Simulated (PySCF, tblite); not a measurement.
# C₃H₇BS: Lewis adducts

Aim: compute the Lewis adducts of C₃H₇BS (`C=CBSC`).

Computed with tblite 0.8.0 and PySCF 2.14.0 and routines of our own; the level stands in each step. Atoms count from 0.

## Step 1: The system as given

12 atoms, charge 0, multiplicity 1; geometry from: start built from the parent or by distance geometry.

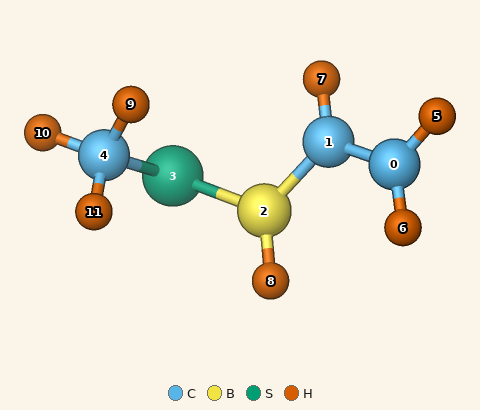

The starting geometry (carbon blue, boron yellow, sulfur teal, hydrogen orange).

## Step 2: Optimising the geometry with GFN2-xTB

What the job is given:

```
{"job": {"kind": "relax", "xc": "GFN2-xTB", "basis": "xTB"}, "charge": 0, "multiplicity": 1}
C      2.394400     0.314800    -0.504900
C      1.121200    -0.070400    -0.782700
B      0.281300    -0.814400     0.326400
S     -1.499200    -1.332700    -0.107300
C     -2.248200     0.217200     0.465200
H      2.945000     0.821900    -1.277200
H      2.835200     0.160900     0.461300
H      0.715500     0.111700    -1.735400
H      0.709500    -1.022600     1.400300
H     -1.861200     1.061300    -0.147500
H     -3.350600     0.159200     0.306100
H     -2.040700     0.391700     1.529100
```

Launch:

```
$ OMP_NUM_THREADS=1 python redox_run.py task.json out
```

One launch serves the whole session: the jobs run in the order shown.

Log:

```text
step      E/eV     max force
  0    -392.19804    2.645
  1    -392.28470    1.491
  2    -392.31083    0.408
  3    -392.32084    0.287
  4    -392.32621    0.142
  5    -392.32807    0.125
  6    -392.32973    0.116
  7    -392.33104    0.099
  8    -392.33210    0.072
  9    -392.33254    0.045
 10    -392.33272    0.042
 11    -392.33284    0.032
 12    -392.33298    0.031
 13    -392.33311    0.032
 14    -392.33322    0.034
 15    -392.33333    0.029
 16    -392.33348    0.041
 17    -392.33375    0.063
 18    -392.33427    0.088
 19    -392.33520    0.124
 20    -392.33666    0.173
 21    -392.34042    0.246
 22    -392.34636    0.271
 23    -392.35530    0.321
 24    -392.36605    0.341
 25    -392.37134    0.318
 26    -392.38293    0.340
 27    -392.39053    0.297
 28    -392.40770    0.338
 29    -392.42116    0.454
 30    -392.43400    0.427
 31    -392.44752    0.333
 32    -392.46374    0.369
 33    -392.48326    0.501
 34    -392.51215    0.610
 35    -392.54043    0.541
 36    -392.56986    0.437
 37    -392.59593    0.389
 38    -392.63064    0.511
 39    -392.65899    0.588
 40    -392.70195    0.635
 41    -392.74416    0.621
 42    -392.78878    0.474
 43    -392.82112    0.578
 44    -392.81497    0.689
 45    -392.86583    0.354
 46    -392.88334    0.328
 47    -392.90810    0.379
 48    -392.91624    0.299
 49    -392.92357    0.258
 50    -392.93893    0.303
 51    -392.94679    0.309
 52    -392.95460    0.310
 53    -392.96230    0.312
 54    -392.97102    0.299
 55    -392.98035    0.247
 56    -392.98363    0.154
 57    -392.98577    0.112
 58    -392.98669    0.084
 59    -392.98784    0.088
 60    -392.98912    0.092
 61    -392.99105    0.141
 62    -392.99300    0.133
 63    -392.99491    0.125
 64    -392.99701    0.113
 65    -392.99904    0.119
 66    -393.00103    0.131
 67    -393.00336    0.128
 68    -393.00623    0.109
 69    -393.00927    0.105
 70    -393.01166    0.109
 71    -393.01315    0.115
 72    -393.01431    0.108
 73    -393.01549    0.088
 74    -393.01638    0.065
 75    -393.01688    0.056
 76    -393.01715    0.063
 77    -393.01741    0.051
 78    -393.01774    0.047
 79    -393.01807    0.037
 80    -393.01831    0.028
 81    -393.01844    0.031
 82    -393.01856    0.025
 83    -393.01870    0.036
 84    -393.01896    0.062
 85    -393.01945    0.094
 86    -393.02035    0.126
 87    -393.02166    0.132
 88    -393.02308    0.110
 89    -393.02415    0.059
 90    -393.02456    0.053
 91    -393.02479    0.045
 92    -393.02497    0.026
 93    -393.02507    0.017
 94    -393.02511    0.007
```

Relaxation path: (not every step is listed)

| step | energy from step 0 (eV) | largest force (eV/Å) |
| --- | --- | --- |
| 0 | 0.0000 | 2.6449 |
| 1 | -0.0867 | 1.4911 |
| 2 | -0.1128 | 0.4085 |
| 3 | -0.1228 | 0.2868 |
| 4 | -0.1282 | 0.1416 |
| 5 | -0.1300 | 0.1252 |
| 6 | -0.1317 | 0.1159 |
| 7 | -0.1330 | 0.0993 |
| 8 | -0.1341 | 0.0721 |
| 16 | -0.1354 | 0.0410 |
| 24 | -0.1680 | 0.3414 |
| 32 | -0.2657 | 0.3692 |
| 40 | -0.5039 | 0.6350 |
| 48 | -0.7182 | 0.2989 |
| 56 | -0.7856 | 0.1543 |
| 64 | -0.7990 | 0.1127 |
| 72 | -0.8163 | 0.1081 |
| 80 | -0.8203 | 0.0284 |
| 88 | -0.8250 | 0.1099 |
| 89 | -0.8261 | 0.0590 |
| 90 | -0.8265 | 0.0530 |
| 91 | -0.8268 | 0.0453 |
| 92 | -0.8269 | 0.0258 |
| 93 | -0.8270 | 0.0170 |
| 94 | -0.8271 | 0.0071 |

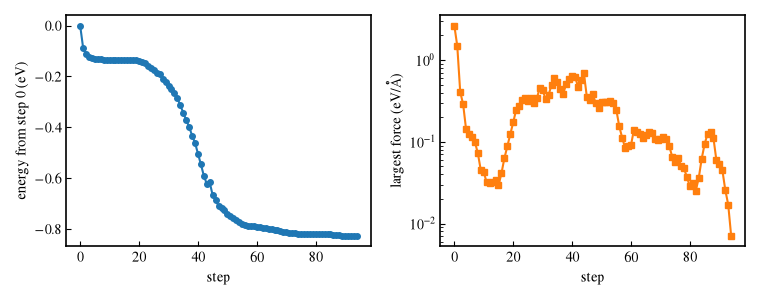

Energy and largest force along the relaxation.

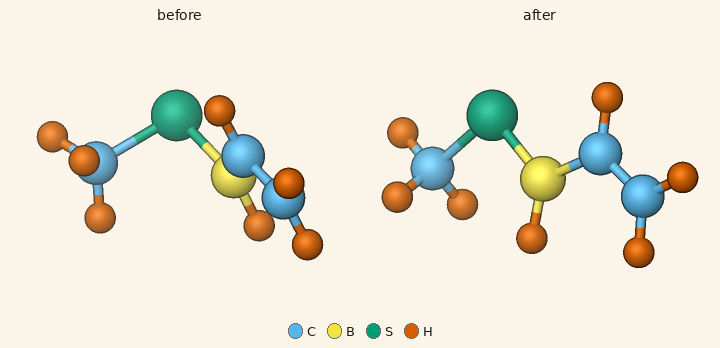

The geometry before (left) and after (right).

Close pairs (by a distance rule), those that changed most:

| bond | before (Å) | after (Å) | change (Å) |
| --- | --- | --- | --- |
| B2–S3 | 1.904 | 1.766 | -0.138 |
| C1–H7 | 1.051 | 1.086 | +0.034 |
| C1–B2 | 1.578 | 1.545 | -0.033 |
| C4–H10 | 1.115 | 1.085 | -0.030 |
| C4–H9 | 1.113 | 1.085 | -0.027 |
| C0–C1 | 1.359 | 1.333 | -0.026 |
| S3–C4 | 1.814 | 1.828 | +0.014 |
| C4–H11 | 1.098 | 1.085 | -0.013 |

The end geometry stands in the next job.

## Step 3: Vibrational analysis with GFN2-xTB

What the job is given:

```
{"job": {"kind": "ir", "xc": "GFN2-xTB", "basis": "xTB"}, "charge": 0, "multiplicity": 1}
C      2.664132     0.083407    -0.567484
C      1.413856    -0.212436    -0.922125
B      0.181384     0.021524    -0.020577
S     -1.408323    -0.455535    -0.624415
C     -2.528053     0.007266     0.744877
H      3.511958    -0.090464    -1.212309
H      2.885317     0.514560     0.396313
H      1.265730    -0.645177    -1.906718
H      0.263933     0.499185     1.045230
H     -2.535315     1.086986     0.853586
H     -3.519837    -0.346924     0.484450
H     -2.192386    -0.463764     1.662542
```

Log:

```text
mode    cm-1     km/mol
  1      63.3      0.07
  2      84.7      0.05
  3     139.8      1.15
  4     140.8      2.27
  5     287.2      0.03
  6     361.3      1.06
  7     504.4      0.69
  8     714.9     80.47
  9     723.3     10.94
 10     800.8     22.64
 11     921.5      1.81
 12     924.3     14.06
 13     937.4      0.65
 14     963.8      6.13
 15    1038.8     10.78
 16    1070.3     73.23
 17    1088.0    100.21
 18    1300.3      7.52
 19    1317.0      2.00
 20    1413.6      5.25
 21    1449.3      3.86
 22    1456.7      6.34
 23    1640.6     35.64
 24    2630.9     94.75
 25    3025.3     36.54
 26    3041.2      4.32
 27    3050.0      7.42
 28    3061.9      4.11
 29    3078.4     31.90
 30    3102.0     51.99
ZPE 241.237  H(298)-E 262.980  G(298)-E 159.679 kJ/mol  S 346.47 J/(mol K)
```

Which atoms move in the most intense modes:

| cm⁻¹ | km/mol | atoms |
| --- | --- | --- |
| 715 | 80.5 | H8 51 %, B2 32 % |
| 1070 | 73.2 | H8 35 %, H5 15 %, B2 14 %, H6 11 % |
| 1088 | 100.2 | B2 50 %, H7 19 %, C1 14 % |
| 1641 | 35.6 | C1 46 %, C0 44 % |
| 2631 | 94.8 | H8 92 % |
| 3025 | 36.5 | H7 91 % |
| 3078 | 31.9 | H5 68 %, H6 27 % |
| 3102 | 52.0 | H6 65 %, H5 24 % |

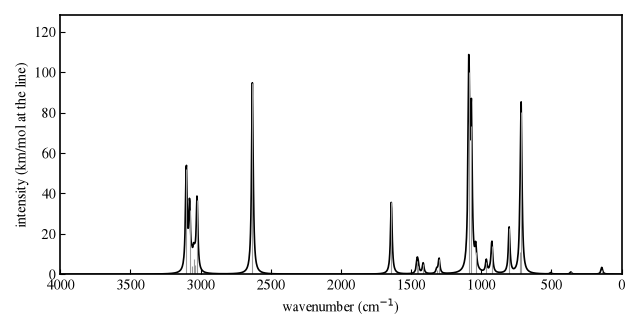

The infrared spectrum from these modes, unscaled. Lines are broadened to a width of 14 cm⁻¹ (Lorentzian).

## Step 4: Relaxing the molecule with GFN2-xTB

This step treats C₃H₉N, `CN(C)C`.

What the job is given:

```
{"job": {"kind": "relax", "xc": "GFN2-xTB", "basis": "xTB"}, "charge": 0, "multiplicity": 1}
N      0.022400     0.002400     0.044000
C      0.188300     1.382500     0.263400
C     -1.256200    -0.559500     0.221500
C      1.087000    -0.807000    -0.290000
H     -0.445300     1.957100    -0.409200
H     -0.172600     1.592000     1.315800
H      1.270100     1.653800     0.164700
H     -1.981500     0.048900    -0.399100
H     -1.367200    -1.629900     0.014200
H     -1.625900    -0.393400     1.276800
H      1.155500    -1.025400    -1.376100
H      1.066200    -1.847300     0.196200
H      2.050300    -0.373400     0.063800
```

Log:

```text
step      E/eV     max force
  0    -378.28571    2.984
  1    -378.48177    0.671
  2    -378.52160    0.421
  3    -378.54167    0.318
  4    -378.55685    0.230
  5    -378.56017    0.157
  6    -378.56321    0.165
  7    -378.56526    0.105
  8    -378.56669    0.098
  9    -378.56746    0.097
 10    -378.56826    0.103
 11    -378.56946    0.118
 12    -378.57129    0.130
 13    -378.57389    0.180
 14    -378.57791    0.241
 15    -378.58467    0.324
 16    -378.59480    0.448
 17    -378.61788    0.647
 18    -378.64105    0.497
 19    -378.66146    0.441
 20    -378.67783    0.395
 21    -378.69303    0.396
 22    -378.73732    0.392
 23    -378.75539    0.279
 24    -378.77222    0.273
 25    -378.78082    0.296
 26    -378.78803    0.213
 27    -378.79410    0.166
 28    -378.79828    0.142
 29    -378.80216    0.156
 30    -378.80537    0.162
 31    -378.80835    0.132
 32    -378.81143    0.130
 33    -378.81563    0.153
 34    -378.82185    0.211
 35    -378.82942    0.282
 36    -378.83693    0.305
 37    -378.84611    0.272
 38    -378.85793    0.291
 39    -378.87232    0.306
 40    -378.88684    0.275
 41    -378.89754    0.252
 42    -378.90323    0.154
 43    -378.90148    0.250
 44    -378.90695    0.082
 45    -378.90756    0.049
 46    -378.90811    0.044
 47    -378.90826    0.040
 48    -378.90852    0.030
 49    -378.90890    0.034
 50    -378.90908    0.035
 51    -378.90926    0.038
 52    -378.90942    0.036
 53    -378.90959    0.028
 54    -378.90972    0.027
 55    -378.90980    0.023
 56    -378.90986    0.019
 57    -378.90991    0.014
 58    -378.90994    0.010
 59    -378.90995    0.008
```

Along the way: (not every step is listed)

| step | energy from step 0 (eV) | largest force (eV/Å) |
| --- | --- | --- |
| 0 | 0.0000 | 2.9843 |
| 1 | -0.1961 | 0.6712 |
| 2 | -0.2359 | 0.4207 |
| 3 | -0.2560 | 0.3180 |
| 4 | -0.2711 | 0.2295 |
| 5 | -0.2745 | 0.1569 |
| 6 | -0.2775 | 0.1649 |
| 7 | -0.2796 | 0.1048 |
| 8 | -0.2810 | 0.0980 |
| 12 | -0.2856 | 0.1299 |
| 16 | -0.3091 | 0.4484 |
| 20 | -0.3921 | 0.3954 |
| 24 | -0.4865 | 0.2726 |
| 28 | -0.5126 | 0.1422 |
| 32 | -0.5257 | 0.1295 |
| 36 | -0.5512 | 0.3053 |
| 40 | -0.6011 | 0.2754 |
| 44 | -0.6212 | 0.0819 |
| 48 | -0.6228 | 0.0304 |
| 52 | -0.6237 | 0.0358 |
| 54 | -0.6240 | 0.0267 |
| 55 | -0.6241 | 0.0228 |
| 56 | -0.6241 | 0.0194 |
| 57 | -0.6242 | 0.0142 |
| 58 | -0.6242 | 0.0100 |
| 59 | -0.6242 | 0.0081 |

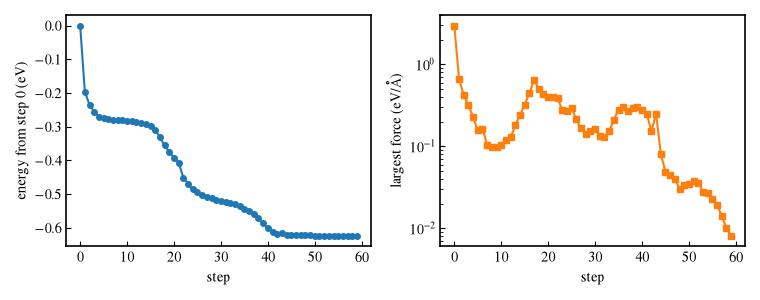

Energy and force, step by step.

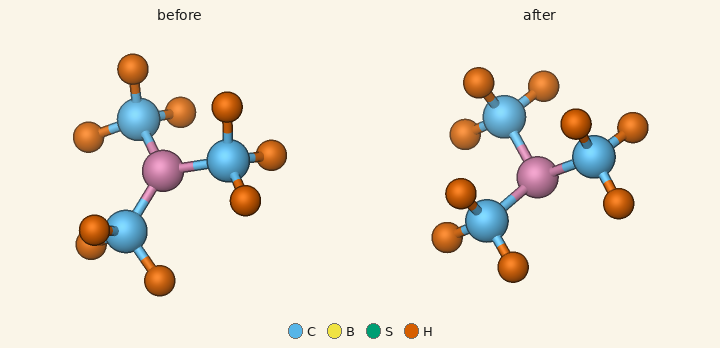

Before and after, at one scale.

Close pairs (by a distance rule), those that changed most:

| bond | before (Å) | after (Å) | change (Å) |
| --- | --- | --- | --- |
| N0–C3 | 1.378 | 1.447 | +0.069 |
| C3–H11 | 1.148 | 1.089 | -0.060 |
| C1–H5 | 1.132 | 1.089 | -0.043 |
| C2–H9 | 1.130 | 1.089 | -0.041 |
| N0–C1 | 1.407 | 1.447 | +0.040 |
| N0–C2 | 1.408 | 1.447 | +0.039 |
| C1–H6 | 1.120 | 1.089 | -0.030 |
| C2–H7 | 1.132 | 1.102 | -0.030 |

The end geometry stands in the next job.

## Step 5: Infrared spectrum with GFN2-xTB

What the job is given:

```
{"job": {"kind": "ir", "xc": "GFN2-xTB", "basis": "xTB"}, "charge": 0, "multiplicity": 1}
N      0.133559    -0.108427     0.525701
C      0.217638     1.328902     0.381195
C     -1.225913    -0.575934     0.359059
C      1.038401    -0.778696    -0.383103
H     -0.057511     1.672510    -0.629542
H     -0.449673     1.800241     1.100985
H      1.237443     1.649066     0.590462
H     -1.636860    -0.348864    -0.638311
H     -1.253512    -1.654409     0.507768
H     -1.859009    -0.105821     1.110457
H      0.802057    -0.583715    -1.441993
H      0.989304    -1.852551    -0.209620
H      2.055300    -0.441328    -0.187106
```

Log:

```text
mode    cm-1     km/mol
  1     217.9      0.00
  2     236.2      0.25
  3     237.7      0.26
  4     372.2     11.41
  5     422.6      0.65
  6     423.9      0.65
  7     872.0     20.79
  8    1025.1      0.00
  9    1060.1      8.65
 10    1060.6      8.14
 11    1080.4      9.04
 12    1080.6      9.15
 13    1190.3     15.65
 14    1276.1      4.99
 15    1277.3      5.18
 16    1412.8      2.85
 17    1412.9      2.86
 18    1429.2      0.01
 19    1486.5      2.32
 20    1486.9      4.09
 21    1487.1      3.85
 22    1495.7      1.67
 23    1495.8      1.62
 24    1505.1     10.60
 25    2832.0     25.89
 26    2832.6     26.29
 27    2847.6    245.80
 28    3008.4      2.01
 29    3013.8      6.27
 30    3015.1     14.44
 31    3017.0     26.87
 32    3018.6     82.09
 33    3020.3    107.11
ZPE 308.940  H(298)-E 326.087  G(298)-E 239.444 kJ/mol  S 290.60 J/(mol K)
```

The strongest bands and the atoms that carry them (share of the mass-weighted mode):

| cm⁻¹ | km/mol | atoms |
| --- | --- | --- |
| 872 | 20.8 | C2 23 %, C3 23 %, C1 23 %, N0 11 % |
| 1190 | 15.7 | N0 22 %, H4 10 % |
| 2832 | 25.9 | H4 61 %, H7 28 % |
| 2833 | 26.3 | H10 56 %, H7 33 % |
| 2848 | 245.8 | H10 33 %, H7 32 %, H4 28 % |
| 3017 | 26.9 | H11 36 %, H12 20 %, H5 13 %, H8 13 % |
| 3019 | 82.1 | H5 29 %, H11 18 %, H8 17 %, H12 14 % |
| 3020 | 107.1 | H5 40 %, H11 28 %, H8 18 % |

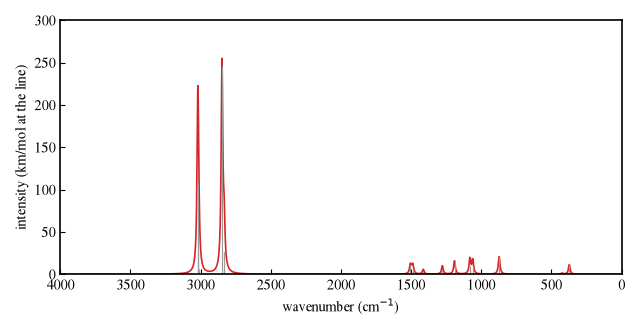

The infrared spectrum from these modes, unscaled. Lines are broadened to a width of 14 cm⁻¹ (Lorentzian).

## Step 6: Optimising the geometry with GFN2-xTB

This step treats HO−, `[OH-]`.

What the job is given:

```
{"job": {"kind": "relax", "xc": "GFN2-xTB", "basis": "xTB"}, "charge": -1, "multiplicity": 1}
O      0.506400    -0.006100    -0.005300
H     -0.500900     0.008700    -0.023000
```

Log:

```text
step      E/eV     max force
  0    -127.37934    1.033
  1    -127.39472    0.033
  2    -127.39473    0.004
```

Along the way:

| step | energy from step 0 (eV) | largest force (eV/Å) |
| --- | --- | --- |
| 0 | 0.0000 | 1.0333 |
| 1 | -0.0154 | 0.0330 |
| 2 | -0.0154 | 0.0040 |

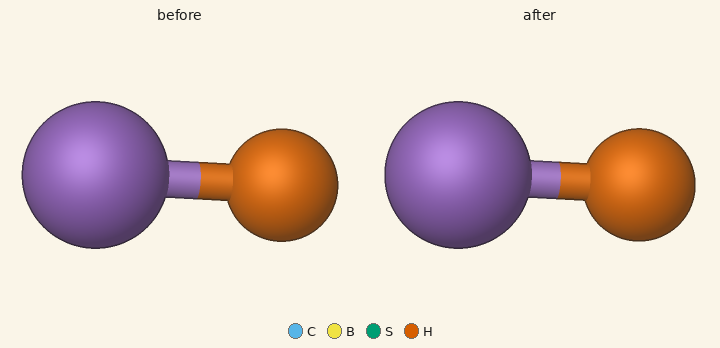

Before and after, at one scale.

The bond:

| bond | before (Å) | after (Å) | change (Å) |
| --- | --- | --- | --- |
| O0–H1 | 1.008 | 0.979 | -0.029 |

The end geometry stands in the next job.

## Step 7: Vibrational analysis with GFN2-xTB

What the job is given:

```
{"job": {"kind": "ir", "xc": "GFN2-xTB", "basis": "xTB"}, "charge": -1, "multiplicity": 1}
O      0.492069    -0.005908    -0.005534
H     -0.486556     0.008444    -0.022764
```

Log:

```text
mode    cm-1     km/mol
  1    3396.9    247.99
ZPE 20.318  H(298)-E 28.995  G(298)-E -22.457 kJ/mol  S 172.57 J/(mol K)
```

Which atoms move in the most intense modes:

| cm⁻¹ | km/mol | atoms |
| --- | --- | --- |
| 3397 | 248.0 | H1 94 % |

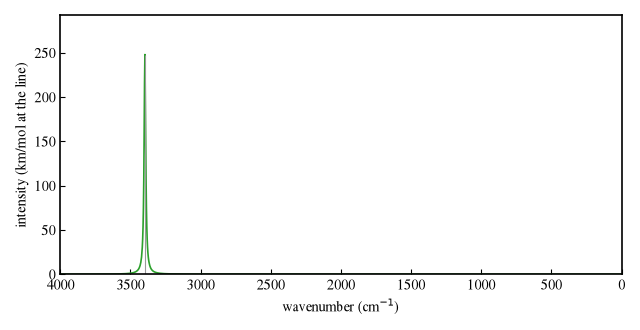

The infrared spectrum from these modes, unscaled. Lines are broadened to a width of 14 cm⁻¹ (Lorentzian).

## Step 8: Single point (C₃H₇BS): M06-2X/ma-def2-SVP

Geometry: GFN2-xTB.

What the job is given:

```
{"job": {"kind": "sp", "xc": "M06-2X", "basis": "ma-def2-SVP", "grid": 3}, "charge": 0, "multiplicity": 1}
C      2.664132     0.083407    -0.567484
C      1.413856    -0.212436    -0.922125
B      0.181384     0.021524    -0.020577
S     -1.408323    -0.455535    -0.624415
C     -2.528053     0.007266     0.744877
H      3.511958    -0.090464    -1.212309
H      2.885317     0.514560     0.396313
H      1.265730    -0.645177    -1.906718
H      0.263933     0.499185     1.045230
H     -2.535315     1.086986     0.853586
H     -3.519837    -0.346924     0.484450
H     -2.192386    -0.463764     1.662542
```

Log:

```text
coarse grid: 44344 points
cycle   1  E = -541.2333521111  dE =  5.229e-01  |g| = 2.390e-01  |ddm| = 3.784e+00
cycle   2  E = -541.2454390931  dE = -1.209e-02  |g| = 1.762e-01  |ddm| = 6.314e-01
cycle   3  E = -541.2533719790  dE = -7.933e-03  |g| = 5.826e-02  |ddm| = 2.772e-01
cycle   4  E = -541.2542251182  dE = -8.531e-04  |g| = 2.048e-02  |ddm| = 7.358e-02
cycle   5  E = -541.2543365846  dE = -1.115e-04  |g| = 2.958e-03  |ddm| = 3.048e-02
cycle   6  E = -541.2543395279  dE = -2.943e-06  |g| = 1.040e-03  |ddm| = 5.327e-03
final grid: 143936 points
cycle   7  E = -541.2541864557  dE = -3.742e-06  |g| = 1.724e-03  |ddm| = 1.512e-02
cycle   8  E = -541.2541866741  dE = -2.184e-07  |g| = 1.548e-03  |ddm| = 4.305e-03
cycle   9  E = -541.2541873329  dE = -6.589e-07  |g| = 2.163e-04  |ddm| = 2.048e-03
cycle  10  E = -541.2541873454  dE = -1.250e-08  |g| = 7.155e-05  |ddm| = 2.790e-04
cycle  11  E = -541.2541873469  dE = -1.429e-09  |g| = 2.821e-05  |ddm| = 1.531e-04
converged SCF energy = -541.2541873469
```

It took 29 s on 1 thread of Intel Xeon at 2.50GHz, shared host; peak memory 0.54 GiB.

(Part 1 of 4 ends here.)
